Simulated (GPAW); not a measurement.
# 1T-SrClBr monolayer in an electric field

Aim: the dipole that a field along the normal induces in 1T-SrClBr monolayer.

Calculated with GPAW 26.7.0; GPAW, PAW setups; layer in a repeated cell with vacuum, relaxation of atoms and in-plane cell, in the first sound run; inputs show where later runs differ.

**1. Starting point**

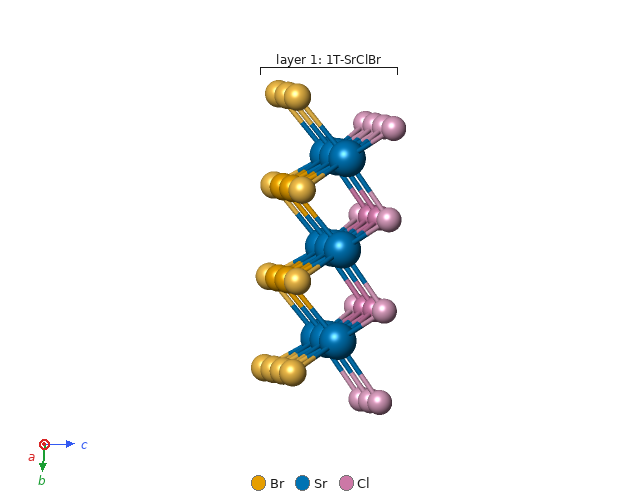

The cell as given, from the side, with the c axis across the page (bromine orange, strontium blue, chlorine pink). 2×2×1 cells are drawn. Some periodic images of atoms are drawn too.

The cell holds 3 atoms: 1 Br, 1 Sr and 1 Cl. Its edges and angles: a = 4.133 Å, b = 4.133 Å, c = 17.570 Å, α = 90.0°, β = 90.0°, γ = 120.0°. Vacuum lies along c.

**2. Relaxing the atoms**

The atoms are relaxed first, since the surface dipole, and with it the work function, follows the positions of the outer layers.

The input, run.py:

```python
import json
import numpy as np
from ase import Atoms
from ase.filters import FrechetCellFilter
from ase.optimize import BFGS
from gpaw import GPAW, PW

slab = Atoms(
    ['Br', 'Sr', 'Cl'],
    positions=[
        [2.06658, 1.19314, 7.00000],
        [0.00000, 0.00000, 8.93543],
        [-0.00000, 2.38628, 10.57012]],
    cell=[[4.13316, 0.0, 0.0], [-2.06658, 3.57943, 0.0], [0.0, 0.0, 17.5701]],
    pbc=[True, True, True])

slab.calc = GPAW(mode=PW(600), xc='PBE', kpts={'size': (9, 9, 1), 'gamma': True},
                 occupations={'name': 'fermi-dirac', 'width': 0.05}, nbands='160%',
                 convergence={'density': 1e-05}, maxiter=200,
                 symmetry={'tolerance': 1e-3}, txt='slab.txt')
result = {}
# The in-plane cell is free; stress needs a cell that repeats along all three vectors
path = []
opt = BFGS(FrechetCellFilter(slab, mask=[1, 1, 0, 0, 0, 1]), maxstep=0.2)
opt.attach(lambda: path.append((slab.get_potential_energy(), slab.positions.tolist(), slab.get_forces().tolist())))
result['relaxed'] = bool(opt.run(fmax=0.02, steps=45))
result['path'] = path
result['cell'] = slab.cell.tolist()
print('in-plane lattice', slab.cell.cellpar().round(4)[[0, 1, 5]])
energy = slab.get_potential_energy()
fermi = slab.calc.get_fermi_level()
v = slab.calc.get_electrostatic_potential().mean((0, 1)) - fermi
n = slab.calc.get_pseudo_density().mean((0, 1))
L = slab.cell[2, 2]
z = np.arange(len(v)) * L / len(v)
low, high = slab.positions[:, 2].min(), slab.positions[:, 2].max()
below, above = np.interp([low - 4.8, high + 4.8], z, v)
slopes = [np.interp(x, z, np.gradient(v, z)) for x in (low - 4.8, high + 4.8)]
eps = np.array([[slab.calc.get_eigenvalues(k, s) for k in range(len(slab.calc.get_ibz_k_points()))]
                for s in range(slab.calc.get_number_of_spins())]) - fermi
top, bottom = eps[eps < 0].max(), eps[eps > 0].min()
dipole = slab.get_dipole_moment()[2]
print(f'energy {energy:.4f} eV, Fermi level {fermi:.4f} eV, dipole {dipole:.5f} e A')
print(f'potential 4.8 A off the faces, from the Fermi level: lower {below:.4f} eV, upper {above:.4f} eV')
print(f'slope of the potential there: lower {slopes[0]:.5f}, upper {slopes[1]:.5f} eV/A')
print(f'nearest levels on the mesh: {top:.4f} and {bottom:.4f} eV')
print('magnetic moment', round(slab.get_magnetic_moment(), 3))
result.update(energy=energy, fermi=fermi, dipole=dipole, below=below, above=above, slopes=slopes, edges=[top, bottom],
              z=z.tolist(), v=v.tolist(), n=n.tolist(), positions=slab.positions.tolist(),
              forces=slab.get_forces(apply_constraint=False).tolist(), moments=slab.get_magnetic_moments().tolist())
json.dump(result, open('result.json', 'w'))
```

The run is started by

```sh
$ OMP_NUM_THREADS=1 OPENBLAS_NUM_THREADS=1 python run.py
```

Log:

```text
Step          Energy          fmax
BFGS:    0      -11.707989        0.594323
BFGS:    1      -11.723055        0.563430
BFGS:    2      -11.893993        0.565772
BFGS:    3      -11.909383        0.563996
BFGS:    4      -11.927449        0.499828
BFGS:    5      -11.948152        0.353922
BFGS:    6      -11.965848        0.183938
BFGS:    7      -11.970512        0.105863
BFGS:    8      -11.971120        0.098335
BFGS:    9      -11.971619        0.076865
BFGS:   10      -11.972100        0.042554
BFGS:   11      -11.972484        0.009363
in-plane lattice [  4.5169   4.5169 120.    ]
energy -11.9725 eV, Fermi level -2.5126 eV, dipole 0.05355 e A
potential 4.8 A off the faces, from the Fermi level: lower 5.2473 eV, upper 5.0917 eV
slope of the potential there: lower 0.03119, upper 0.03123 eV/A
nearest levels on the mesh: -2.4806 and 2.8323 eV
magnetic moment 0.0
```

The job ended after 9.5 min (1 thread of Intel Xeon Platinum 8259CL at 2.50GHz (Skylake/Cascade Lake), shared host; peak memory 0.43 GiB).

This step gave:

```
dipole along the normal                    : 0.05355 e·Å
levels nearest the Fermi level on the mesh : -2.481, 2.832 eV from the Fermi level
```

The electrostatic potential energy of an electron (without an applied field's), less the Fermi level, planar mean by z:

| z (Å) | electrostatic potential energy of an electron (without an applied field's), less the Fermi level, planar mean (eV) |
| --- | --- |
| 0 | 5.17 |
| 1 | 5.20 |
| 2 | 5.23 |
| 3 | 5.26 |
| 4 | 5.29 |
| 5 | 5.30 |
| 6 | 4.79 |
| 7 | -4.33 |
| 8 | -2.17 |
| 9 | -9.82 |
| 10 | -6.19 |
| 11 | 2.37 |
| 12 | 4.89 |
| 13 | 5.02 |
| 14 | 5.06 |
| 15 | 5.09 |
| 16 | 5.12 |
| 17 | 5.15 |

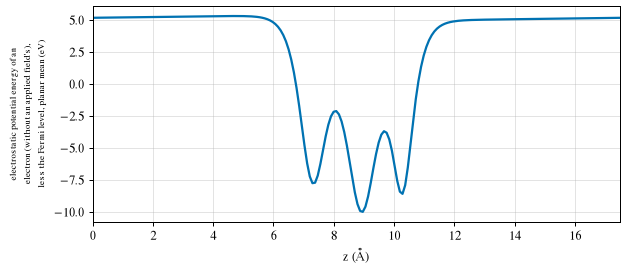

Electrostatic potential energy of an electron (without an applied field's), less the Fermi level, planar mean against z.

Pseudo valence density, planar mean against z:

| z (Å) | pseudo valence density, planar mean (e/Å³) |
| --- | --- |
| 2 | 0 |
| 4 | 5.8e-5 |
| 6 | 0.0313 |
| 8 | 0.239 |
| 10 | 0.312 |
| 12 | 0.00598 |
| 14 | 9.6e-6 |

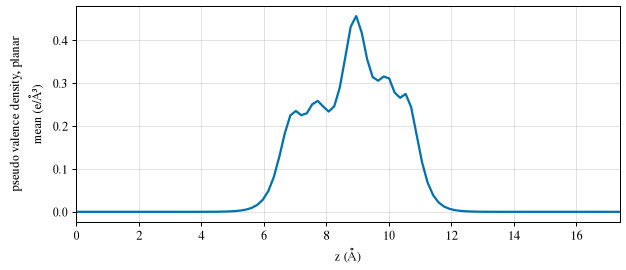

Pseudo valence density, planar mean against z.

The relaxation lowered the energy of the cell by 0.264 eV (energies extrapolated to zero smearing; the optimiser's log prints free energies). The largest force left on a free atom is 0.0094 eV/Å.

**3. Plane waves, PBE**

With the geometry fixed, the planar mean of the potential gives the vacuum level on each side.

This step: GPAW, PAW setups; slab in vacuum (GPAW 26.7.0).

The cell differs from the one that the last finished run ended in (c 17.570 → 16.985 Å).

run.py, as its differences from that of step 2:

```diff
@@ -3,4 +3,2 @@
 from ase import Atoms
-from ase.filters import FrechetCellFilter
-from ase.optimize import BFGS
 from gpaw import GPAW, PW
@@ -10,21 +8,14 @@
     positions=[
-        [2.06658, 1.19314, 7.00000],
-        [0.00000, 0.00000, 8.93543],
-        [-0.00000, 2.38628, 10.57012]],
-    cell=[[4.13316, 0.0, 0.0], [-2.06658, 3.57943, 0.0], [0.0, 0.0, 17.5701]],
-    pbc=[True, True, True])
+        [2.25845, 1.30392, 7.00000],
+        [-0.00000, 0.00000, 8.62728],
+        [0.00000, 2.60783, 9.98532]],
+    cell=[[4.51691, -0.0, 0.0], [-2.25845, 3.91176, 0.0], [0.0, 0.0, 16.9853]],
+    pbc=[True, True, False])
 
-slab.calc = GPAW(mode=PW(600), xc='PBE', kpts={'size': (9, 9, 1), 'gamma': True},
+slab.calc = GPAW(mode=PW(400), xc='PBE', kpts={'size': (9, 9, 1), 'gamma': True},
                  occupations={'name': 'fermi-dirac', 'width': 0.05}, nbands='160%',
                  convergence={'density': 1e-05}, maxiter=200,
+                 poissonsolver={'dipolelayer': 'xy'},
                  symmetry={'tolerance': 1e-3}, txt='slab.txt')
 result = {}
-# The in-plane cell is free; stress needs a cell that repeats along all three vectors
-path = []
-opt = BFGS(FrechetCellFilter(slab, mask=[1, 1, 0, 0, 0, 1]), maxstep=0.2)
-opt.attach(lambda: path.append((slab.get_potential_energy(), slab.positions.tolist(), slab.get_forces().tolist())))
-result['relaxed'] = bool(opt.run(fmax=0.02, steps=45))
-result['path'] = path
-result['cell'] = slab.cell.tolist()
-print('in-plane lattice', slab.cell.cellpar().round(4)[[0, 1, 5]])
 energy = slab.get_potential_energy()
```

Log:

```text
energy -11.9235 eV, Fermi level -2.3646 eV, dipole 0.04204 e A
potential 4.8 A off the faces, from the Fermi level: lower 5.3275 eV, upper 4.8970 eV
slope of the potential there: lower -0.00003, upper 0.00002 eV/A
nearest levels on the mesh: -2.5260 and 2.7743 eV
magnetic moment 0.0
```

Wall time 33 s (1 thread); peak memory 0.22 GiB.

Numbers from this step:

```yaml
dipole_along_the_normal: 0.04204 e·Å
levels_nearest_the_fermi_level_on_the_mesh: -2.526, 2.774 eV from the Fermi level
upper_work_function: 4.897 eV
lower_work_function: 5.328 eV
upper_ionisation_energy: 7.423 eV
```

Table of electrostatic potential energy of an electron (without an applied field's), less the Fermi level, planar mean by z:

| z (Å) | electrostatic potential energy of an electron (without an applied field's), less the Fermi level, planar mean (eV) |
| --- | --- |
| 0 | 5.11 |
| 2 | 5.33 |
| 4 | 5.32 |
| 6 | 3.89 |
| 8 | -3.37 |
| 10 | -8.49 |
| 12 | 4.86 |
| 14 | 4.90 |
| 16 | 4.90 |

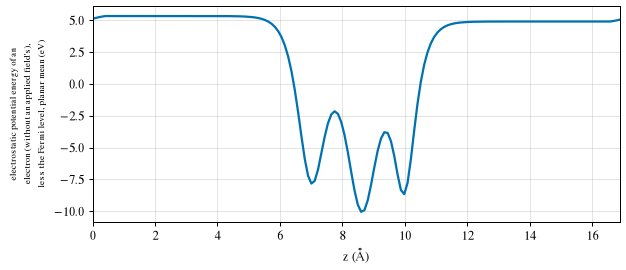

Electrostatic potential energy of an electron (without an applied field's), less the Fermi level, planar mean against z.

Pseudo valence density, planar mean against z:

| z (Å) | pseudo valence density, planar mean (e/Å³) |
| --- | --- |
| 3 | 6.5e-6 |
| 4 | 1.4e-4 |
| 5 | 0.00350 |
| 6 | 0.0772 |
| 7 | 0.225 |
| 8 | 0.258 |
| 9 | 0.364 |
| 10 | 0.267 |
| 11 | 0.0599 |
| 12 | 0.00235 |
| 13 | 9.2e-5 |
| 14 | 4.1e-6 |

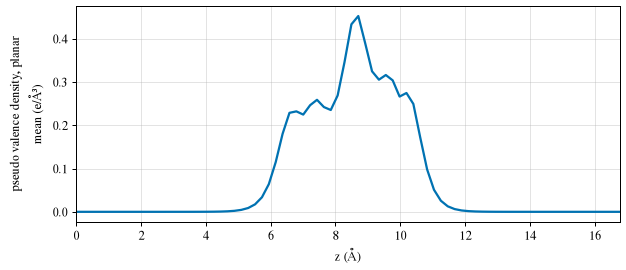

Pseudo valence density, planar mean against z.

The layer is gapped, so the Fermi level lies somewhere inside the gap, set by smearing and numerics, and these work functions are no property of the material; the band edges below the vacuum level are. The potential is flat to 3.4e-5 eV/Å where it is read, so the vacuum is wide enough.

**4. In a field**

A uniform field along the normal polarises the slab; the atoms stay fixed, so this is the electronic response alone.

run.py, as its differences from that of step 3:

```diff
@@ -4,2 +4,3 @@
 from gpaw import GPAW, PW
+from gpaw.external import ConstantElectricField
 
@@ -18,2 +19,3 @@
                  poissonsolver={'dipolelayer': 'xy'},
+                 external=ConstantElectricField(-0.2, [0, 0, 1]),
                  symmetry={'tolerance': 1e-3}, txt='slab.txt')
```

Log:

```text
energy -11.9224 eV, Fermi level -2.6605 eV, dipole -0.03140 e A
potential 4.8 A off the faces, from the Fermi level: lower 5.2430 eV, upper 5.5645 eV
slope of the potential there: lower -0.00002, upper 0.00004 eV/A
nearest levels on the mesh: -2.1564 and 3.0173 eV
magnetic moment 0.0
```

The job ended after 72 s (1 thread; peak memory 0.31 GiB).

Numbers from this step:

```
dipole along the normal                                         : -0.03140 e·Å
levels nearest the Fermi level on the mesh                      : -2.156, 3.017 eV from the Fermi level
potential below the slab, the applied field's own ramp left out : 5.243 eV from the Fermi level
potential above the slab, the applied field's own ramp left out : 5.565 eV from the Fermi level
```

The electrostatic potential energy of an electron (without an applied field's), less the Fermi level, planar mean by z:

| z (Å) | electrostatic potential energy of an electron (without an applied field's), less the Fermi level, planar mean (eV) |
| --- | --- |
| 0 | 5.40 |
| 1 | 5.24 |
| 2 | 5.24 |
| 3 | 5.24 |
| 4 | 5.24 |
| 5 | 5.19 |
| 6 | 3.85 |
| 7 | -7.70 |
| 8 | -3.12 |
| 9 | -6.46 |
| 10 | -7.97 |
| 11 | 4.53 |
| 12 | 5.52 |
| 13 | 5.56 |
| 14 | 5.56 |
| 15 | 5.56 |
| 16 | 5.56 |

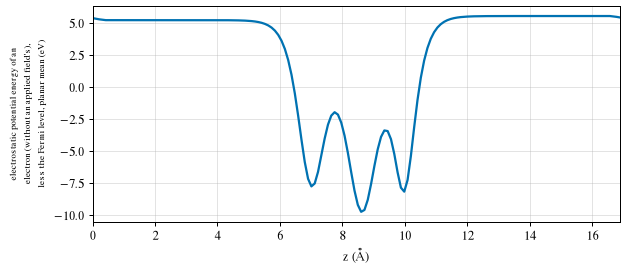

Electrostatic potential energy of an electron (without an applied field's), less the Fermi level, planar mean against z.

Force by atom:

| atom | x (eV/Å) | y (eV/Å) | z (eV/Å) | size |
| --- | --- | --- | --- | --- |
| Br1 | 0.000 | 0.000 | 0.078 | 0.078 |
| Sr2 | 0.000 | 0.000 | -0.159 | 0.159 |
| Cl3 | 0.000 | 0.000 | 0.081 | 0.081 |

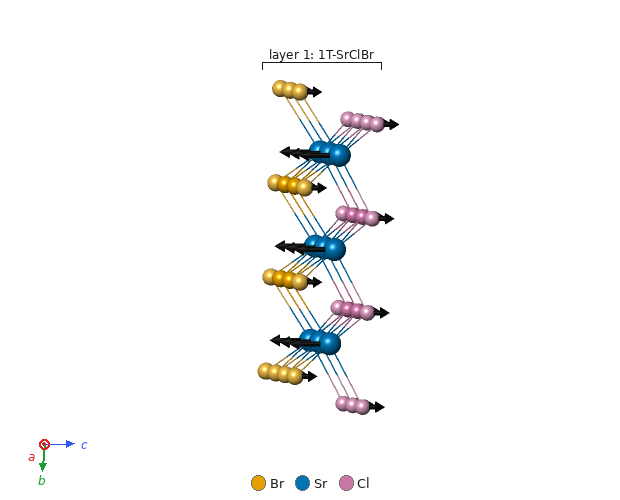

Force as arrows, the longest 0.159 eV/Å. 2×2×1 cells are drawn. Some periodic images of atoms are drawn too.

The dipole is now -0.0314 e Å, against 0.042 in the run without a field.

**5. In a field**

run.py, as its differences from that of step 4:

```diff
@@ -19,3 +19,3 @@
                  poissonsolver={'dipolelayer': 'xy'},
-                 external=ConstantElectricField(-0.2, [0, 0, 1]),
+                 external=ConstantElectricField(-0.1, [0, 0, 1]),
                  symmetry={'tolerance': 1e-3}, txt='slab.txt')
```

Log:

```text
energy -11.9211 eV, Fermi level -2.6902 eV, dipole 0.00533 e A
potential 4.8 A off the faces, from the Fermi level: lower 5.4628 eV, upper 5.4082 eV
slope of the potential there: lower -0.00003, upper 0.00003 eV/A
nearest levels on the mesh: -2.1635 and 3.0808 eV
magnetic moment 0.0
```

It took 74 s on 1 thread; peak memory 0.31 GiB.

This step gave:

| Quantity | Value |
| --- | --- |
| dipole along the normal | 0.005329 e·Å |
| levels nearest the Fermi level on the mesh | -2.164, 3.081 eV from the Fermi level |
| potential below the slab, the applied field's own ramp left out | 5.463 eV from the Fermi level |
| potential above the slab, the applied field's own ramp left out | 5.408 eV from the Fermi level |

Electrostatic potential energy of an electron (without an applied field's), less the Fermi level, planar mean against z:

| z (Å) | electrostatic potential energy of an electron (without an applied field's), less the Fermi level, planar mean (eV) |
| --- | --- |
| 0 | 5.44 |
| 2 | 5.46 |
| 4 | 5.46 |
| 6 | 4.05 |
| 8 | -3.07 |
| 10 | -8.05 |
| 12 | 5.37 |
| 14 | 5.41 |
| 16 | 5.41 |

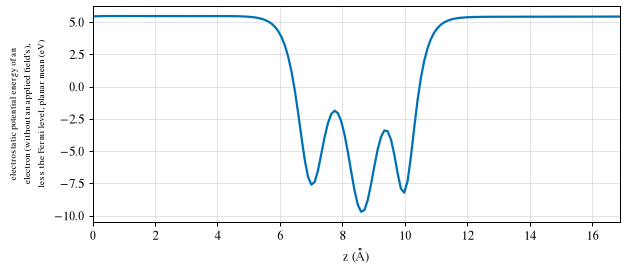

Electrostatic potential energy of an electron (without an applied field's), less the Fermi level, planar mean against z.

Force by atom:

| atom | x (eV/Å) | y (eV/Å) | z (eV/Å) | size |
| --- | --- | --- | --- | --- |
| Br1 | 0.0000 | 0.0000 | 0.0489 | 0.0489 |
| Sr2 | 0.0000 | 0.0000 | -0.0929 | 0.0929 |
| Cl3 | 0.0000 | 0.0000 | 0.0431 | 0.0431 |

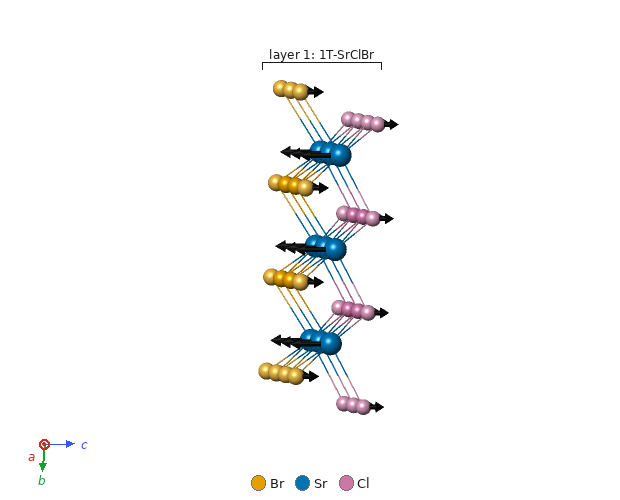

Force as arrows, the longest 0.0929 eV/Å. 2×2×1 cells are drawn. Some periodic images of atoms are drawn too.

The dipole is now 0.00533 e Å, against 0.042 in the run without a field.

**6. Field on**

run.py, as its differences from that of step 5:

```diff
@@ -19,3 +19,3 @@
                  poissonsolver={'dipolelayer': 'xy'},
-                 external=ConstantElectricField(-0.1, [0, 0, 1]),
+                 external=ConstantElectricField(-0.05, [0, 0, 1]),
                  symmetry={'tolerance': 1e-3}, txt='slab.txt')
```

Log:

```text
energy -11.9218 eV, Fermi level -2.7103 eV, dipole 0.02369 e A
potential 4.8 A off the faces, from the Fermi level: lower 5.5780 eV, upper 5.3354 eV
slope of the potential there: lower -0.00003, upper 0.00003 eV/A
nearest levels on the mesh: -2.1619 and 3.1122 eV
magnetic moment 0.0
```

The job ended after 73 s (1 thread; peak memory 0.31 GiB).

**7. Field on**

run.py, as its differences from that of step 6:

```diff
@@ -19,3 +19,3 @@
                  poissonsolver={'dipolelayer': 'xy'},
-                 external=ConstantElectricField(-0.05, [0, 0, 1]),
+                 external=ConstantElectricField(0.05, [0, 0, 1]),
                  symmetry={'tolerance': 1e-3}, txt='slab.txt')
```

Log:

```text
energy -11.9260 eV, Fermi level -2.7609 eV, dipole 0.06039 e A
potential 4.8 A off the faces, from the Fermi level: lower 5.8191 eV, upper 5.2006 eV
slope of the potential there: lower -0.00004, upper 0.00002 eV/A
nearest levels on the mesh: -2.1480 and 3.1751 eV
magnetic moment 0.0
```

Run time: 87 s. Hardware: 1 thread; peak memory 0.31 GiB.

The electrostatic potential energy of an electron (without an applied field's), less the Fermi level, planar mean by z:

| z (Å) | electrostatic potential energy of an electron (without an applied field's), less the Fermi level, planar mean (eV) |
| --- | --- |
| 0 | 5.51 |
| 2 | 5.82 |
| 4 | 5.82 |
| 6 | 4.37 |
| 8 | -2.96 |
| 10 | -8.15 |
| 12 | 5.16 |
| 14 | 5.20 |
| 16 | 5.20 |

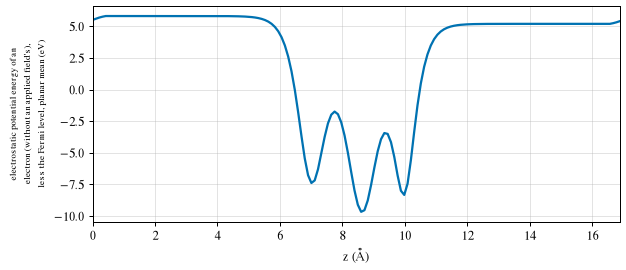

Electrostatic potential energy of an electron (without an applied field's), less the Fermi level, planar mean, plotted against z.

**8. In a field**

run.py, as its differences from that of step 7:

```diff
@@ -19,3 +19,3 @@
                  poissonsolver={'dipolelayer': 'xy'},
-                 external=ConstantElectricField(0.05, [0, 0, 1]),
+                 external=ConstantElectricField(0.1, [0, 0, 1]),
                  symmetry={'tolerance': 1e-3}, txt='slab.txt')
```

Log:

```text
energy -11.9295 eV, Fermi level -2.7909 eV, dipole 0.07875 e A
potential 4.8 A off the faces, from the Fermi level: lower 5.9446 eV, upper 5.1380 eV
slope of the potential there: lower -0.00004, upper 0.00002 eV/A
nearest levels on the mesh: -2.1360 and 3.2065 eV
magnetic moment 0.0
```

The job ended after 79 s (1 thread; peak memory 0.31 GiB).

Table of electrostatic potential energy of an electron (without an applied field's), less the Fermi level, planar mean by z:

| z (Å) | electrostatic potential energy of an electron (without an applied field's), less the Fermi level, planar mean (eV) |
| --- | --- |
| 0 | 5.54 |
| 2 | 5.94 |
| 4 | 5.94 |
| 6 | 4.48 |
| 8 | -2.92 |
| 10 | -8.18 |
| 12 | 5.10 |
| 14 | 5.14 |
| 16 | 5.14 |

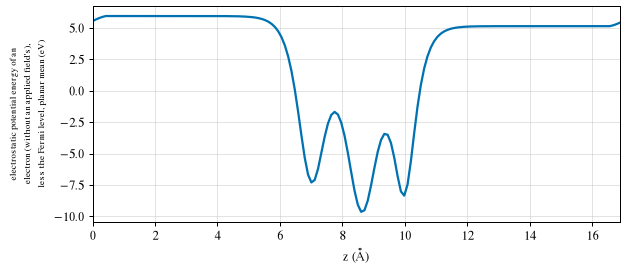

Electrostatic potential energy of an electron (without an applied field's), less the Fermi level, planar mean, plotted against z.

The dipole is now 0.0788 e Å, against 0.042 in the run without a field.

(Part 1 of 2 ends here.)

[Logs are printed without paths, hosts, clocks, repeated set-up lines and the standing remarks that a program may print on its own settings, such as how far it seeks lower states.]

[Hosts, paths, dates, database ids (printed as entryN), source tags and the programs' standing remarks are cut or masked in the printed files.]
